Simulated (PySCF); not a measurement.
**NaF (SMILES [F][Na]): levels of theory compared**

We compute a comparison of 6 runs (B2PLYP/STO-6G, M06-2X/STO-6G, UPBE0/STO-6G, wB97X-V/STO-6G, CCSDTQ/STO-6G, UCCSD(T)/STO-6G) of NaF. Input form: a Python script.

Program for the calculation: PySCF 2.14.0.

14 further runs of the same task are left out: 4 that didn't finish, 10 set aside as unsound or not needed.

## 1. Starting point

NaF: 2 atoms, total charge 0, spin state singlet. As SMILES, `[F][Na]`. The F1–Na2 distance was set to 2.883 Å, away from the relaxed value.

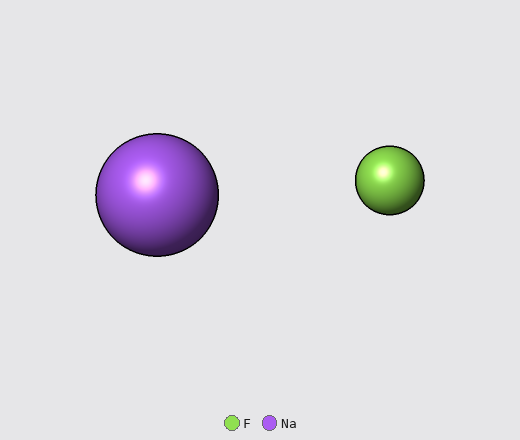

The structure, seen from a chosen angle (fluorine green, sodium purple).

## 2. A single-point energy at B2PLYP/STO-6G (run 1)

Contents of job.py:

```python
from pyscf import gto, dft, mp

molecule = gto.Mole()
molecule.atom = [
    ('F', (-1.622907, 0.510286, -0.846828)),
    ('Na', (0.833600, -0.300300, 0.426500)),
]
molecule.max_memory = 1860
molecule.charge = 0
molecule.verbose = 3
molecule.spin = 0
molecule.basis = 'sto-6g'
molecule.build()

calc0 = dft.RKS(molecule, xc='0.53*HF + 0.47*B88, 0.73*LYP')
calc0.conv_tol = 1e-10
calc0.grids.level = 5
calc0.kernel()
if not calc0.converged:
    calc0 = calc0.newton().run(calc0.mo_coeff, calc0.mo_occ)

pt = mp.MP2(calc0, frozen=2).run()
energy = calc0.e_tot + 0.27 * pt.e_corr
print('PT2 part  %.8f' % (0.27 * pt.e_corr))
print(f'total energy: {energy:.8f} hartree')
```

Started as:

```bash
$ OMP_NUM_THREADS=1 python job.py
```

Output:

```text
converged SCF energy = -260.482520553253
E(RMP2) = -260.615838673563  E_corr = -0.133318120309534
E(SCS-RMP2) = -260.629277670915  E_corr = -0.146757117661347
PT2 part  -0.03599589
total energy: -260.51851645 hartree
```

Run time: 1.7 s. Hardware: 1 thread of Arm Neoverse V1, shared host; peak memory 0.16 GiB.

## 3. A single-point energy at M06-2X/STO-6G (run 2)

Contents of input.py:

```python
from pyscf import gto, dft

molecule = gto.M(
    atom='''
F       -1.622907       0.510286      -0.846828
Na       0.833600      -0.300300       0.426500
''',
    basis='sto-6g',
    verbose=3,
    max_memory=1860,
    spin=0,
)

mf = dft.RKS(molecule)
mf.xc = 'm06-2x'
mf.grids.level = 5
mf.conv_tol = 1e-10
mf.kernel()
if not mf.converged:
    mf = mf.newton().run(mf.mo_coeff, mf.mo_occ)

energy = mf.e_tot
print('Final energy', energy)
```

Started as:

```bash
$ OMP_NUM_THREADS=1 python input.py
```

Output:

```text
converged SCF energy = -260.669408695529
Final energy -260.6694086955289
```

Run time: 2.3 s. Hardware: 1 thread of Arm Neoverse V1, shared host; peak memory 0.16 GiB.

Runs 3 to 5 aren't shown in full; the table further down has their settings and results.

## 4. A single-point energy at UCCSD(T)/STO-6G (run 6)

Contents of job.py:

```python
from pyscf import gto, cc

mol = gto.Mole()
mol.atom = '''
F     -1.622907     0.510286    -0.846828
Na     0.833600    -0.300300     0.426500
'''
mol.max_memory = 1860
mol.verbose = 3
mol.spin = 0
mol.basis = 'sto-6g'
mol.build()

myscf = mol.UHF()
myscf.conv_tol = 1e-10
myscf.kernel()
if not myscf.converged:
    myscf = myscf.newton().run(myscf.mo_coeff, myscf.mo_occ)
for _ in range(3):
    mo, _, stable, _ = myscf.stability(return_status=True)
    if stable:
        break
    myscf.kernel(myscf.make_rdm1(mo, myscf.mo_occ))

mycc = cc.CCSD(myscf, frozen=2)
mycc.kernel()
e_t = mycc.ccsd_t()
e_tot = mycc.e_tot + e_t
print('Final energy', e_tot)
```

Started as:

```bash
$ OMP_NUM_THREADS=1 python job.py
```

Output:

```text
converged SCF energy = -259.933428460898  <S^2> = -7.1054274e-15  2S+1 = 1
<class 'pyscf.scf.uhf.UHF'> wavefunction has an internal instability
converged SCF energy = -259.958409258326  <S^2> = 0.80870371  2S+1 = 2.0578666
<class 'pyscf.scf.uhf.UHF'> wavefunction is stable in the internal stability analysis
E(UCCSD) = -260.0087158668831  E_corr = -0.05030660855705846
UCCSD(T) correction = -0.00270313410694055
Final energy -260.01141900099
```

Run time: 1.1 s. Hardware: 1 thread of Arm Neoverse V1, shared host; peak memory 0.12 GiB.

## 5. The series

```csv
run,level,frozen core orbitals,follow instability,energy (Eh),dipole moment (D) of the reference,wall time
1,B2PLYP/STO-6G,2,–,-260.518516,8.84,1.7 s
2,M06-2X/STO-6G,–,–,-260.669409,8.32,2.3 s
3,UPBE0/STO-6G,–,yes,-260.564432,6.47,19 s
4,wB97X-V/STO-6G,–,–,-260.664290,8.44,6.6 s
5,CCSDTQ/STO-6G,2,–,-260.012104,11.29,18 s
6,UCCSD(T)/STO-6G,2,yes,-260.011419,2.60,1.1 s
```

## 6. Results

| quantity | value |
| --- | --- |
| run 6: total energy | -260.01142 Eh |
| run 6: dipole moment (Hartree–Fock density) | 2.60 D |
| run 6: correlation energy (2 core orbitals frozen) | -53.0 mEh |
| run 6: (T) correction | -2.70 mEh |
| run 6: ⟨S²⟩ of the reference determinant | 0.809 |
| run 6: T1 diagnostic | 0.070 |

What this shows: Over runs 1, 2, 3, 4 the dipole moment (its size) runs from 6.47 D (UPBE0/STO-6G) to 8.84 D (B2PLYP/STO-6G). A double hybrid's value is that of its SCF part. Totals of different functionals can't be ranked against each other. In runs 1, 2, 3, 4, 5, 6 the basis is minimal, so the values are rough. Spin contamination of the reference: run 6 ⟨S²⟩ = 0.81, run 3 ⟨S²⟩ = 0.42. Where it is this large, the reference is a mixture of spin states, and values that rest on it are in doubt. All runs together took 49 s, the longest 19 s.
